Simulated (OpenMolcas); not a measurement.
# CH5AlO (SMILES O[CH2][AlH2]) at RI-MP2/ANO-S-VDZP (RICD fitting)

Aim: the energy change on altering one bond length of CH5AlO at RI-MP2/ANO-S-VDZP (RICD fitting), from 2 runs. 

The calculation is run with OpenMolcas 26.06.

6 further runs of the same task are left out: 5 that didn't finish, 1 set aside as unsound or not needed.

## (1) The system as given

CH5AlO: 8 atoms, total charge 0, spin state singlet. SMILES: `O[CH2][AlH2]`. Geometry: a rough force-field guess. This is one conformer, not always the lowest.

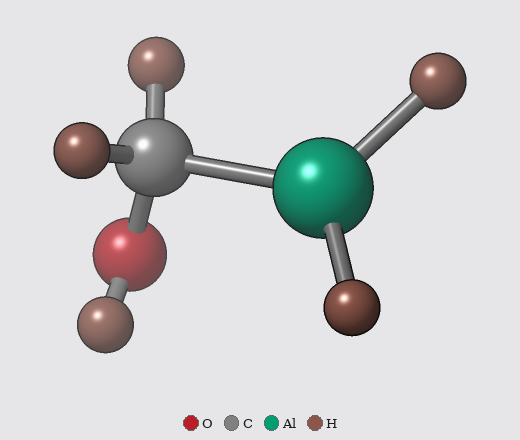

Viewed from a chosen angle; oxygen red, carbon grey, aluminium teal, hydrogen brown.

## (2) The energy at RI-MP2/ANO-S-VDZP (RICD fitting)

test.inp

```
* CH5AlO RI-MP2
&GATEWAY
COORD
8
bohr
O     -2.15655545     1.44734124    -1.49307261
C     -0.51891879     1.31789500     0.46770722
Al     1.68072242    -1.65842365    -0.08749432
H     -3.41435716     0.23886138    -1.22718815
H     -1.50327713     1.13723718     2.28033251
H      0.68313599     3.07477338     0.51306064
H      0.60962565    -4.42914009    -0.19879919
H      4.79347929    -1.23625883    -0.36018180
BASIS=ANO-S-VDZP
GROUP=NoSym
RICD
ACD
&SEWARD
&SCF
PRORBITALS=1 2
&MBPT2
FROZEN=7
```

The run is started by

```bash
$ export MOLCAS_MEM=1860
$ pymolcas test.inp > test.log
```

Log:

```text
--- Start Module: gateway ---
[...]
--- Stop Module: gateway /rc=_RC_ALL_IS_WELL_ ---
[...]
      Basis functions           71
[...]
--- Start Module: scf ---
[...]
       Convergence after  11 Iterations
[...]
::    Total SCF energy                               -357.5401232132
[...]
      Total spin, S                                     0.0000000000
[...]
      Total electronic charge=   32.000000
      Total            charge=   -0.000000
[...]
      Dipole Moment (debye):
      Origin of the operator (angstrom)=    0.0512   -0.0618   -0.1729
                   X= -8.7284E-01               Y= -7.6017E-01               Z=  1.1690E+00           Total=  1.6451E+00
      Quadrupole Moment (debye*angstrom):
[...]
--- Stop Module: scf /rc=_RC_ALL_IS_WELL_ ---
[...]
--- Start Module: mbpt2 ---
[...]
WARNING!
Default frozen orbitals as non valence orbitals is overwritten by user input.
Default values:   4
[...]
       Reference weight ( Cref**2 )         =        0.88114
::    Total MBPT2 energy                             -357.9394883565
[...]
--- Stop Module: mbpt2 /rc=_RC_ALL_IS_WELL_ ---
[...]
```

Run time: 2.9 s. Hardware: 1 thread of Arm Neoverse V2, shared host.

## (3) The distorted shape

test.inp

```
* CH5AlO RI-MP2

&GATEWAY
  Coord
  8
  bohr
  O     -3.25632504     2.93543253    -1.21548507
  C     -1.61868838     2.80598629     0.74529476
  Al     1.68072242    -1.65842365    -0.08749432
  H     -4.51412674     1.72695268    -0.94960061
  H     -2.60304671     2.62532847     2.55792005
  H     -0.41663359     4.56286467     0.79064818
  H      0.60962565    -4.42914009    -0.19879919
  H      4.79347929    -1.23625883    -0.36018180
  Basis
  ANO-S-VDZP
  Group
  NoSym
  RICD
  aCD

&SEWARD

&SCF
  PrOrbitals
  1 2

&MBPT2
  Frozen
  7
```

The run is started by

```bash
$ export MOLCAS_MEM=1860
$ pymolcas test.inp > test.log
```

Log:

```text
--- Start Module: gateway ---
[...]
--- Stop Module: gateway /rc=_RC_ALL_IS_WELL_ ---
[...]
      Basis functions           71
[...]
--- Start Module: scf ---
[...]
       Convergence after  13 Iterations
[...]
::    Total SCF energy                               -357.4611885323
[...]
      Total spin, S                                     0.0000000000
[...]
      Total electronic charge=   32.000000
      Total            charge=   -0.000000
[...]
      Dipole Moment (debye):
      Origin of the operator (angstrom)=   -0.2496    0.3452   -0.0970
                   X= -7.9491E-01               Y= -1.0164E+00               Z=  8.6525E-01           Total=  1.5536E+00
      Quadrupole Moment (debye*angstrom):
[...]
--- Stop Module: scf /rc=_RC_ALL_IS_WELL_ ---
[...]
--- Start Module: mbpt2 ---
[...]
WARNING!
Default frozen orbitals as non valence orbitals is overwritten by user input.
Default values:   4
[...]
       Reference weight ( Cref**2 )         =        0.86330
::    Total MBPT2 energy                             -357.8700266403
[...]
--- Stop Module: mbpt2 /rc=_RC_ALL_IS_WELL_ ---
[...]
```

Wall time 3.6 s (1 thread of Arm Neoverse V2, shared host).

## (4) Summary of results

Level: RI-MP2/ANO-S-VDZP (RICD fitting), 7 core orbitals frozen.

| quantity | value |
| --- | --- |
| first shape: total energy | -357.93949 Eh |
| first shape: dipole moment (mean-field density) | 1.65 D |
| first shape: HOMO energy (Hartree–Fock orbitals) | -9.86 eV |
| first shape: LUMO energy (Hartree–Fock orbitals) | 0.73 eV |
| first shape: HOMO–LUMO gap (Hartree–Fock orbitals) | 10.59 eV |
| first shape: correlation energy (7 core orbitals frozen) | -399.4 mEh |
| distorted shape: total energy | -357.87003 Eh |
| distorted shape: dipole moment (mean-field density) | 1.55 D |
| distorted shape: HOMO energy (Hartree–Fock orbitals) | -7.64 eV |
| distorted shape: LUMO energy (Hartree–Fock orbitals) | 0.52 eV |
| distorted shape: HOMO–LUMO gap (Hartree–Fock orbitals) | 8.16 eV |
| distorted shape: correlation energy (7 core orbitals frozen) | -408.8 mEh |
| energy change with the C2–Al3 bond stretched from 1.980 to 2.970 Å | 1.890 eV |

**Reading.** With the C2–Al3 bond stretched from 1.980 to 2.970 Å the energy rises by 1.89 eV (182 kJ/mol). The first shape isn't relaxed at this level, so the change isn't measured from a minimum. Mulliken charges (distorted shape) of the mean-field density run from -0.26 on C2 to +0.29 on Al3.
